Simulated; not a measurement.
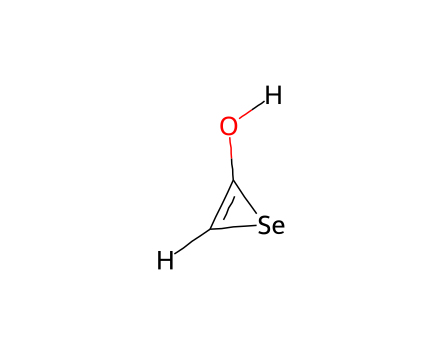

Figure made from data computed with an electronic-structure code.

Question: Write the SMILES.

Answer: OC1=C[Se]1

Question: Give the formula, hydrogens included.

Answer: C2H2OSe.

Question: An optimisation with PBE-D4/def2-SVP gave a structure of which point group?

Answer: Cs.

Time and hardware: the run behind this (6 atoms in its input) needed 9.5 s of wall time on 2 threads of Arm Neoverse V2. The host was shared, and the program was a development build.
